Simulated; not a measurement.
# Changing one interface of ZrN/WS2/TaN, part 3 of 8

Aim: how does a layer inserted at one face change the conductance of ZrN/WS2/TaN? The lower electrode is ZrN rock salt(111), the upper one TaN rock salt(111); the barrier is WS2 3R layers (two layers in the relaxed core). In the first transport cell, after relaxation, the nearest pair of electrode and barrier is N–S at 3.37 Å, at a slant, too long for a bond, at the lower face and Ta–S at 2.66 Å, at a slant, at the upper one. A gap without bonds adds to the barrier. Added layers are forced onto the same net, whatever their own spacing. All share a net of side 3.253 Å, which strains the lower electrode by +0.0 %, the upper one by +4.1 % and the barrier by +2.6 %, against typed lattice constants near PBE's. The first steps treat the bulk electrodes alone.

PBE+D3(BJ) DFT, plane waves, PAW files (the session's first sound run).

So far: The structure; Layer spacing of the electrode, electrode ZrN rock salt(111); Layer spacing of the electrode, electrode TaN rock salt(111).

**4. Relaxing the interfaces, 14 atoms**

System of this step: ZrN/WS2/TaN. The cell holds 14 atoms: 2 Zr, 4 N, 4 S, 2 W and 2 Ta. Its edges and angles: a = 3.253 Å, b = 3.253 Å, c = 38.809 Å, α = 90.0°, β = 90.0°, γ = 120.0°. Vacuum lies along c.

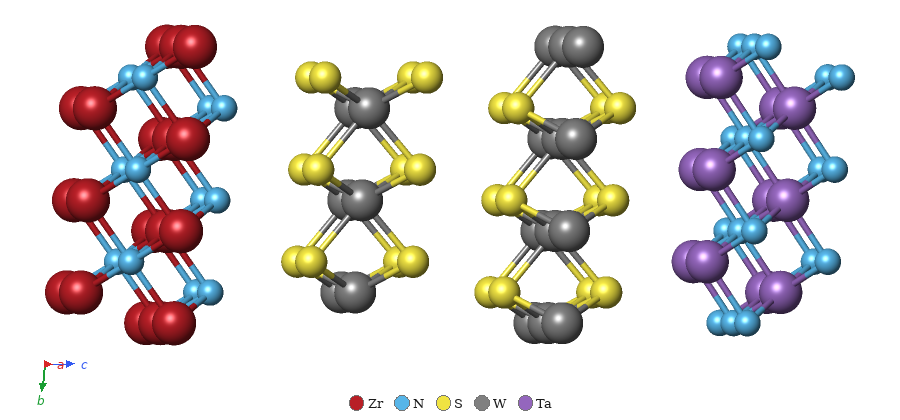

The cell of this step (zirconium red, nitrogen blue, sulfur yellow, tungsten grey, tantalum purple). Bonds to atoms that aren't drawn are left out. 2×3×1 cells are drawn. Some periodic images of atoms are drawn too.

The starting distances are typed guesses, too rough for a quantity that is exponential in distance. A short slab in vacuum serves: only the barrier and the layers next to it are taken over, and later cells can add or drop layers in the barrier's middle. The dipole correction removes the field that unlike faces would set up across the vacuum. Dispersion is added because the sheets are held by van der Waals forces.

Contents of input.yaml:

```yaml
crystal:
  lattice:
    - [3.253, 0.0, 0.0]
    - [-1.6265, 2.8171806385, 0.0]
    - [0.0, 0.0, 38.808567115]
  atoms:
    - { symbol: Zr, position: [0.33333333, 0.66666667, 0.2061400509] }
    - { symbol: "N", position: [0.66666667, 0.33333333, 0.2403545934] }
    - { symbol: Zr, position: [0.0, 0.0, 0.274569136] }
    - { symbol: "N", position: [0.33333333, 0.66666667, 0.3087836785] }
    - { symbol: S, position: [0.66666667, 0.33333333, 0.3835094469] }
    - { symbol: W, position: [0.33333333, 0.66666667, 0.4239644319] }
    - { symbol: S, position: [0.66666667, 0.33333333, 0.4644194169] }
    - { symbol: S, position: [0.33333333, 0.66666667, 0.5424090695] }
    - { symbol: W, position: [0.0, 0.0, 0.5828640545] }
    - { symbol: S, position: [0.33333333, 0.66666667, 0.6233190395] }
    - { symbol: Ta, position: [0.66666667, 0.33333333, 0.6980448079] }
    - { symbol: "N", position: [0.0, 0.0, 0.7299831883] }
    - { symbol: Ta, position: [0.33333333, 0.66666667, 0.7619215687] }
    - { symbol: "N", position: [0.66666667, 0.33333333, 0.7938599491] }
kpoints:
  mp_grid: { grid: [8, 8, 1] }
scf:
  occupations: { method: fermi_dirac, width: 0.1 }
  max_iter: 150
hamiltonian:
  xc: pbe
  dispersion: d3bj
efield:
  axis: 3
  dipole_correction: true
relax:
  f_tol: 0.04
  max_steps: 60
output:
  forces: true
```

Started as:

```bash
$ dft run input.yaml --threads 4 --pin off --max-ram 10240MiB --backend cpu --events-out ev --progress --plain --runs-dir out
```

Numbers of over 12 decimals in the logs are rounded to 6 here.

The program printed:

```text
[...]
Crystal: 14 atoms, lattice volume = 355.653 Å³
Basis set: ecut = 420 eV, 7065 PW (Γ), exchange–correlation on 48×48×540 points (8 copies of the dense FFT grid, shifted against one another)
Bands: 75, of which v1, the nominal top of the filled ones, is band 61 counted from 1 (60 counted from 0)
Symmetry: 6 space group operations
[...]
k-points: 10 of 64 (time reversal used)
[...]
SCF iter   1: F=—  HF=-54158.951083 eV  |F-HF|=—  |Δ(HF+E_count)|=         —  Δρ=2.33e-2  dr2=2.13e2  ethr=1.77e-3  p=-0.025 e·Å  D=-1.29e-2 V/Å  ΔV_dip=0.50 eV  dr2_dipole=2.65e2  V_vac-E_F(+/−)=6.20/5.71 eV  ⟨swp⟩=8.0  Hψ=3506  notcnv=0
efield: sawtooth ramp at fractional position 0.9500 (placed from the atoms, in the widest stretch of the axis that holds none; the zero of the levels goes with the place), width 0.1000; the density the first Hamiltonian is built on has a dipole p = -0.025 e·Å; the dipole correction subtracts the counter field D = -1.29e-2 V/Å, which shifts the + side's vacuum level by +0.50 eV against the − side's; the planar-averaged density in the ramp window peaks in size at 8.9e-5 e/Å³
[...]
SCF iter   2: F=—  HF=-54158.417962 eV  |F-HF|=—  |Δ(HF+E_count)|=   5.33e-1  Δρ=2.29e-2  dr2=4.93e1  ethr=1.77e-3  p=-0.235 e·Å  D=-1.20e-1 V/Å  ΔV_dip=4.64 eV  dr2_dipole=2.91e1  V_vac-E_F(+/−)=8.51/3.87 eV  ⟨swp⟩=3.5  Hψ=1317  notcnv=0
[...]
SCF iter  10: F=-54157.719001 eV  HF=-54157.719039 eV  |F-HF|=3.76e-5  |Δ(HF+E_count)|=   3.19e-6  Δρ=3.54e-5  dr2=3.88e-5  ethr=3.28e-8  p=-0.161 e·Å  D=-8.17e-2 V/Å  ΔV_dip=3.17 eV  dr2_dipole=2.75e-6  V_vac-E_F(+/−)=7.64/4.47 eV  ⟨swp⟩=4.1  Hψ=3121  notcnv=0
WARN: efield: at this solve's end the planar-averaged density reaches 2.43e-5 e/Å³ inside the ramp window [0.9242, 0.0758] (bound 1e-5 e/Å³); the window's nearer edge stands 5.06 Å from this solve's nearest atom along the axis. Its work functions, free energy, forces, stress, dipole, levels and responses can be off, and this figure does not tell by how much. A short vacuum, a low `basis.ecutwfc` or `basis.ecutrho_ratio` and negative occupations (`scf.occupations.method`) can put density there. See the manual's quickstart, § The vacuum guard
SCF 1 converged in 10 iterations: F = -54157.719001 eV  dr2 = 3.88e-5
[...]
relax step   1: F+E_penalty+E_count = -54157.71900087 eV  Δ(F+E_penalty+E_count) = +0.000e0 eV  max|allowed force component| = 4.978e0 eV/Å  Δτ_max = 0.0000 Å  (10 SCF iters, dr2 threshold 4.00e-5 eV, accepted)
[...]
SCF iter   1: F=—  HF=-54160.303193 eV  |F-HF|=—  |Δ(HF+E_count)|=         —  Δρ=2.04e-2  dr2=3.20e0  ethr=2.58e-3  p=-0.161 e·Å  D=-8.17e-2 V/Å  ΔV_dip=3.17 eV  dr2_dipole=1.13e-1  V_vac-E_F(+/−)=7.55/4.38 eV  ⟨swp⟩=1.0  Hψ=3131  notcnv=0  defer=1
efield: sawtooth ramp at fractional position 0.9500 (handed on by an earlier solve), width 0.1000; the density the first Hamiltonian is built on has a dipole p = -0.161 e·Å; the dipole correction subtracts the counter field D = -8.17e-2 V/Å, which shifts the + side's vacuum level by +3.17 eV against the − side's; the planar-averaged density in the ramp window peaks in size at 2.1e-5 e/Å³
[...]
SCF iter   2: F=—  HF=-54160.077599 eV  |F-HF|=—  |Δ(HF+E_count)|=   2.26e-1  Δρ=1.52e-2  dr2=1.27e0  ethr=2.58e-3  p=-0.028 e·Å  D=-1.42e-2 V/Å  ΔV_dip=0.55 eV  dr2_dipole=5.06e-1  V_vac-E_F(+/−)=5.06/4.51 eV  ⟨swp⟩=3.3  Hψ=1417  notcnv=0  defer=1
[...]
SCF iter   9: F=-54159.856452 eV  HF=-54159.856504 eV  |F-HF|=5.14e-5  |Δ(HF+E_count)|=   2.42e-5  Δρ=5.32e-5  dr2=3.95e-5  ethr=8.20e-8  p=-0.081 e·Å  D=-4.14e-2 V/Å  ΔV_dip=1.61 eV  dr2_dipole=2.80e-5  V_vac-E_F(+/−)=6.22/4.61 eV  ⟨swp⟩=3.9  Hψ=2826  notcnv=0
[...]
SCF 2 converged in 9 iterations: F = -54159.856452 eV  dr2 = 3.95e-5
relax step   2: F+E_penalty+E_count = -54159.85645230 eV  Δ(F+E_penalty+E_count) = -2.137e0 eV  max|allowed force component| = 2.281e0 eV/Å  Δτ_max = 0.1995 Å  (9 SCF iters, dr2 threshold 1.00e-4 eV, accepted)
SCF iter   1: F=—  HF=-54160.589648 eV  |F-HF|=—  |Δ(HF+E_count)|=         —  Δρ=1.35e-2  dr2=1.49e1  ethr=3.10e-3  p=-0.081 e·Å  D=-4.14e-2 V/Å  ΔV_dip=1.61 eV  dr2_dipole=1.42e1  V_vac-E_F(+/−)=6.07/4.46 eV  ⟨swp⟩=5.9  Hψ=2260  notcnv=0  defer=1
[...]
SCF iter   9: F=-54160.316224 eV  HF=-54160.316242 eV  |F-HF|=1.84e-5  |Δ(HF+E_count)|=   3.29e-5  Δρ=6.83e-5  dr2=4.20e-5  ethr=8.20e-8  p=-0.047 e·Å  D=-2.37e-2 V/Å  ΔV_dip=0.92 eV  dr2_dipole=7.31e-6  V_vac-E_F(+/−)=5.64/4.72 eV  ⟨swp⟩=3.1  Hψ=2859  notcnv=0
[...]
SCF 3 converged in 9 iterations: F = -54160.316224 eV  dr2 = 4.20e-5
relax step   3: F+E_penalty+E_count = -54160.31622381 eV  Δ(F+E_penalty+E_count) = -4.598e-1 eV  max|allowed force component| = 5.835e-1 eV/Å  Δτ_max = 0.1938 Å  (9 SCF iters, dr2 threshold 1.00e-4 eV, accepted)
[... from here on, the SCF cycles and remarks between the steps are left out ...]
relax step   4: F+E_penalty+E_count = -54160.46095169 eV  Δ(F+E_penalty+E_count) = -1.447e-1 eV  max|allowed force component| = 8.242e-1 eV/Å  Δτ_max = 0.1923 Å  (9 SCF iters, dr2 threshold 2.23e-5 eV, accepted)
relax step   5: F+E_penalty+E_count = -54160.61295254 eV  Δ(F+E_penalty+E_count) = -1.520e-1 eV  max|allowed force component| = 8.518e-1 eV/Å  Δτ_max = 0.1943 Å  (9 SCF iters, dr2 threshold 4.44e-5 eV, accepted)
relax step   6: F+E_penalty+E_count = -54160.69106269 eV  Δ(F+E_penalty+E_count) = -7.811e-2 eV  max|allowed force component| = 5.197e-1 eV/Å  Δτ_max = 0.1943 Å  (8 SCF iters, dr2 threshold 1.00e-4 eV, accepted)
relax step   7: F+E_penalty+E_count = -54160.75416907 eV  Δ(F+E_penalty+E_count) = -6.311e-2 eV  max|allowed force component| = 1.816e-1 eV/Å  Δτ_max = 0.1938 Å  (9 SCF iters, dr2 threshold 1.00e-4 eV, accepted)
relax step   8: F+E_penalty+E_count = -54160.78357802 eV  Δ(F+E_penalty+E_count) = -2.941e-2 eV  max|allowed force component| = 1.270e-1 eV/Å  Δτ_max = 0.1951 Å  (10 SCF iters, dr2 threshold 4.03e-6 eV, accepted)
relax step   9: F+E_penalty+E_count = -54160.78952392 eV  Δ(F+E_penalty+E_count) = -5.946e-3 eV  max|allowed force component| = 1.089e-1 eV/Å  Δτ_max = 0.1949 Å  (11 SCF iters, dr2 threshold 1.97e-6 eV, accepted)
relax step  10: F+E_penalty+E_count = -54160.79067303 eV  Δ(F+E_penalty+E_count) = -1.149e-3 eV  max|allowed force component| = 1.101e-1 eV/Å  Δτ_max = 0.0818 Å  (9 SCF iters, dr2 threshold 5.80e-6 eV, accepted)
relax step  11: F+E_penalty+E_count = -54160.79265194 eV  Δ(F+E_penalty+E_count) = -1.979e-3 eV  max|allowed force component| = 1.424e-2 eV/Å  Δτ_max = 0.0400 Å  (7 SCF iters, dr2 threshold 8.90e-6 eV, accepted)
[...]
SCF iter   5: F=-54160.792658 eV  HF=-54160.792658 eV  |F-HF|=9.28e-8  |Δ(HF+E_count)|=   1.54e-9  Δρ=1.44e-6  dr2=7.52e-8  ethr=8.20e-11  p=-0.059 e·Å  D=-3.02e-2 V/Å  ΔV_dip=1.17 eV  dr2_dipole=2.31e-8  V_vac-E_F(+/−)=5.88/4.71 eV  ⟨swp⟩=5.9  Hψ=2751  notcnv=0
SCF 12 converged in 5 iterations: F = -54160.792658 eV  dr2 = 7.52e-8
relax step  12: F+E_penalty+E_count = -54160.79265770 eV  Δ(F+E_penalty+E_count) = -5.766e-6 eV  max|allowed force component| = 1.384e-2 eV/Å  Δτ_max = 0.0000 Å  (5 SCF iters, accepted)
SCF converged after 5 iterations
Free energy (F): -54160.792658 eV
[...]
Internal energy: -54160.552558 eV  (E = F + TS)
E sigma→0 (E₀):  -54160.672608 eV
Entropy (-TS):   -0.240100 eV (-17.150 meV/atom)
Fermi energy:    6.153001 eV
Dipole field:    D = -0.030346 V/Å  (p = -0.059645 e·Å, saw-weighted, corrected)
Work function:   Φ+ = 5.8863 eV   Φ− = 4.7086 eV
Levels:          The Fermi level and band energies are counted from a zero that moves with the ramp; work functions are not
[...]
--- Forces (eV/Å), atoms counted from 1 ---
  atom   1  Zr     0.00000000    -0.00000000     0.00300179
  atom   2  N     -0.00000000     0.00000000    -0.00284448
  atom   3  Zr     0.00000000    -0.00000000    -0.00734112
  atom   4  N      0.00000000     0.00000000    -0.00194347
  atom   5  S      0.00000000    -0.00000000     0.01384610
  atom   6  W      0.00000000     0.00000000    -0.01077779
  atom   7  S     -0.00000000    -0.00000000    -0.00284047
  atom   8  S      0.00000000     0.00000000     0.00454748
  atom   9  W      0.00000000    -0.00000000    -0.00331641
  atom  10  S     -0.00000000    -0.00000000     0.00290091
  atom  11  Ta     0.00000000     0.00000000     0.00548597
  atom  12  N      0.00000000     0.00000000     0.00249038
  atom  13  Ta     0.00000000    -0.00000000    -0.00534378
  atom  14  N     -0.00000000    -0.00000000     0.00224053
  max |Σ_I F_I| component: 1.06e-4 eV/Å
--- Relaxed structure (12 steps of the walk, 12 accepted, 0 SCFs on fresh bases) ---
  F+E_penalty+E_count = -54160.79265770 eV   max|allowed force component| = 1.384e-2 eV/Å
  atoms:
    - { symbol: Zr, position: [0.333333, 0.666667, 0.228440] }
    - { symbol: N, position: [0.666667, 0.333333, 0.256022] }
    - { symbol: Zr, position: [7.930164505920442e-18, -1.4161007883808683e-17, 0.299353] }
    - { symbol: N, position: [0.333333, 0.666667, 0.319635] }
    - { symbol: S, position: [0.666667, 0.333333, 0.391816] }
    - { symbol: W, position: [0.333333, 0.666667, 0.431549] }
    - { symbol: S, position: [0.666667, 0.333333, 0.471160] }
    - { symbol: S, position: [0.333333, 0.666667, 0.543677] }
    - { symbol: W, position: [7.930164505921562e-18, -1.4161007883806443e-17, 0.582127] }
    - { symbol: S, position: [0.333333, 0.666667, 0.627554] }
    - { symbol: Ta, position: [0.666667, 0.333333, 0.676123] }
    - { symbol: N, position: [7.930164505921562e-18, -1.4161007883806443e-17, 0.705498] }
    - { symbol: Ta, position: [0.333333, 0.666667, 0.739748] }
    - { symbol: N, position: [0.666667, 0.333333, 0.761442] }
```

The job ended after 68 s (4 threads of Arm Neoverse V2, shared host; peak memory 1 GiB; 4.4 min of CPU time).

Relaxation path:

```csv
step,energy less that of the first step (eV),largest force component (eV/Å)
1,0.0000,4.9776
2,-2.1375,2.2814
3,-2.5972,0.5835
4,-2.7420,0.8242
5,-2.8940,0.8518
6,-2.9721,0.5197
7,-3.0352,0.1816
8,-3.0646,0.1270
9,-3.0705,0.1089
10,-3.0717,0.1101
11,-3.0737,0.0142
12,-3.0737,0.0138
```

Forces are held to the 6 operations that the run works with; a distortion that breaks them can't arise in this run.

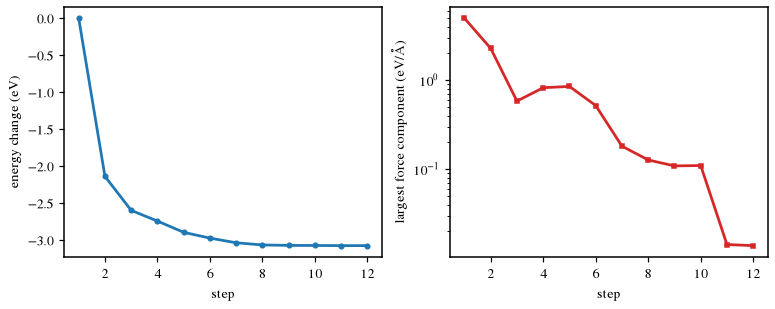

Energy and largest force along the relaxation.

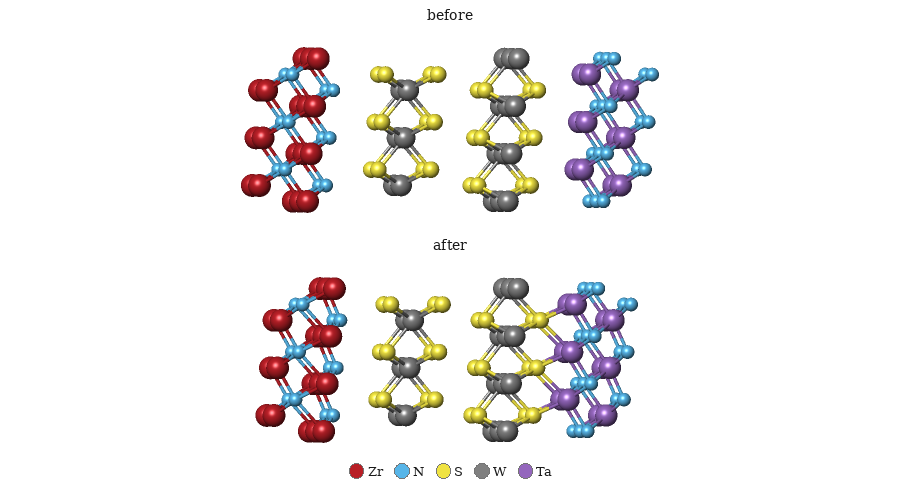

The structure before and after the relaxation, drawn at the same scale. Bonds to atoms that aren't drawn are left out.

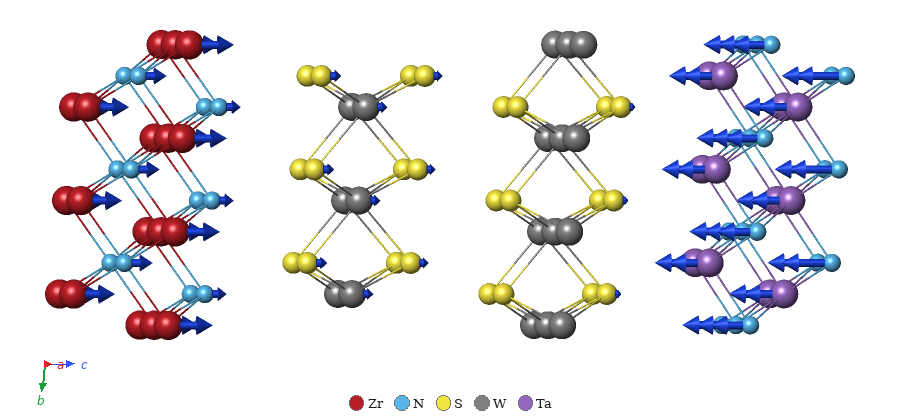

Displacements in the relaxation, scaled; the longest in the cell stands for 1.26 Å. Bonds to atoms that aren't drawn are left out. 2×3×1 cells are drawn. Some periodic images of atoms are drawn too.

The atoms that moved most (Å):

| atom | dx | dy | dz | length |
| --- | --- | --- | --- | --- |
| N14 | 0.000 | 0.000 | -1.258 | 1.258 |
| Zr3 | 0.000 | 0.000 | 0.962 | 0.962 |
| N12 | 0.000 | 0.000 | -0.950 | 0.950 |
| Zr1 | 0.000 | 0.000 | 0.865 | 0.865 |
| Ta13 | 0.000 | 0.000 | -0.861 | 0.861 |
| Ta11 | 0.000 | 0.000 | -0.851 | 0.851 |
| N2 | 0.000 | 0.000 | 0.608 | 0.608 |
| N4 | 0.000 | 0.000 | 0.421 | 0.421 |

Numbers from this step:

- free energy: -54160.7927 eV
- Fermi energy: 6.153 eV

The largest force component on a free atom ends at 0.014 eV/Å. At one or more of this run's solves the program warned of density in the dipole ramp over its bound, where dipole, forces and levels can be off.

(Continued in part 4 of 8.)

[Logs are printed without paths, hosts, clocks, repeated set-up lines and the standing remarks that a program may print on its own settings, such as how far it seeks lower states.]

[Hosts, paths, dates, database ids (printed as entryN), source tags and the programs' standing remarks are cut or masked in the printed files.]
